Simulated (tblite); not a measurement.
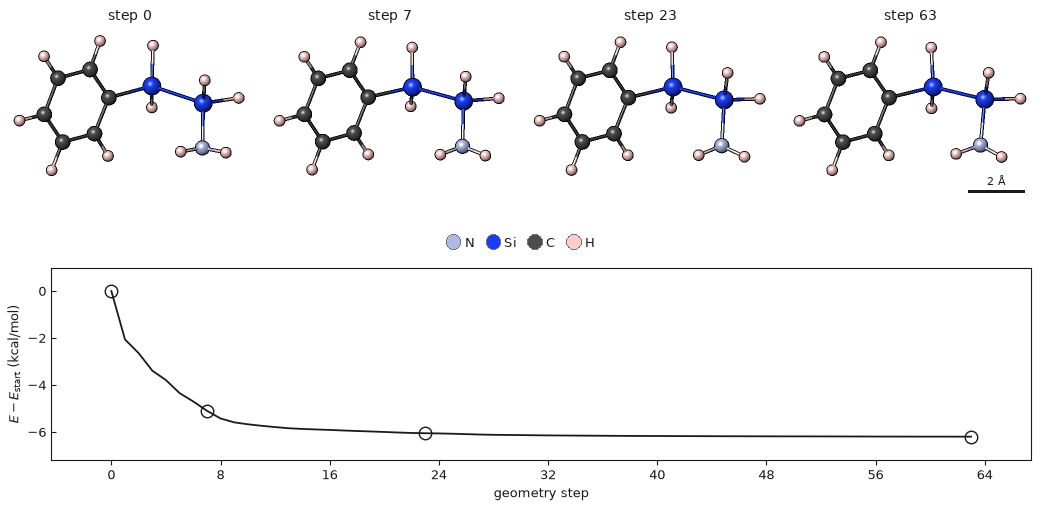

Frames of a relaxation of C$_{6}$H$_{11}$NSi$_{2}$, marked on the history of the run. A ball-and-stick model, seen at a tilt.

Method: GFN2-xTB geometry optimisation, gas phase (tblite). 

### Describe the path.

The atom that moves furthest after the best rigid fit is an H atom (0.31 Å). Largest moves by element: H 0.31 Å, Si 0.16 Å, N 0.12 Å, C 0.04 Å. Near-neighbour distances that change, for instance: Si–Si 2.340 → 2.309 Å, C–C 1.421 → 1.391 Å, N–Si 1.698 → 1.726 Å, H–N 1.031 → 1.007 Å. Among the angles between lasting bonds that change: Si–N–H 108.7° → 119.1°, Si–N–H 110.1° → 119.2°, N–Si–H 104.6° → 113.6°. Over 63 geometry steps the energy falls by 6.20 kcal/mol. The run took 0.61 s on 1 thread of Arm Neoverse V1, with other jobs on the host. From step 0 to 7: an H atom moves most (0.14 Å), energy −5.09 kcal/mol. From step 7 to 23: an H atom moves most (0.15 Å), energy −0.96 kcal/mol. From step 23 to 63: an H atom moves most (0.15 Å), energy −0.15 kcal/mol.

```json
{"step": "0", "E − E(0), kcal/mol": "0.00"}
{"step": "1", "E − E(0), kcal/mol": "-2.06"}
{"step": "2", "E − E(0), kcal/mol": "-2.64"}
{"step": "3", "E − E(0), kcal/mol": "-3.39"}
{"step": "4", "E − E(0), kcal/mol": "-3.79"}
{"step": "5", "E − E(0), kcal/mol": "-4.34"}
{"step": "6", "E − E(0), kcal/mol": "-4.70"}
{"step": "7", "E − E(0), kcal/mol": "-5.09"}
{"step": "8", "E − E(0), kcal/mol": "-5.42"}
{"step": "9", "E − E(0), kcal/mol": "-5.59"}
{"step": "10", "E − E(0), kcal/mol": "-5.67"}
{"step": "13", "E − E(0), kcal/mol": "-5.84"}
{"step": "16", "E − E(0), kcal/mol": "-5.91"}
{"step": "18", "E − E(0), kcal/mol": "-5.95"}
{"step": "21", "E − E(0), kcal/mol": "-6.02"}
{"step": "24", "E − E(0), kcal/mol": "-6.06"}
{"step": "27", "E − E(0), kcal/mol": "-6.11"}
{"step": "30", "E − E(0), kcal/mol": "-6.13"}
{"step": "32", "E − E(0), kcal/mol": "-6.14"}
{"step": "35", "E − E(0), kcal/mol": "-6.15"}
{"step": "38", "E − E(0), kcal/mol": "-6.16"}
{"step": "41", "E − E(0), kcal/mol": "-6.17"}
{"step": "43", "E − E(0), kcal/mol": "-6.17"}
{"step": "46", "E − E(0), kcal/mol": "-6.18"}
{"step": "49", "E − E(0), kcal/mol": "-6.18"}
{"step": "52", "E − E(0), kcal/mol": "-6.18"}
{"step": "55", "E − E(0), kcal/mol": "-6.19"}
{"step": "57", "E − E(0), kcal/mol": "-6.19"}
{"step": "60", "E − E(0), kcal/mol": "-6.19"}
{"step": "63", "E − E(0), kcal/mol": "-6.20"}
```
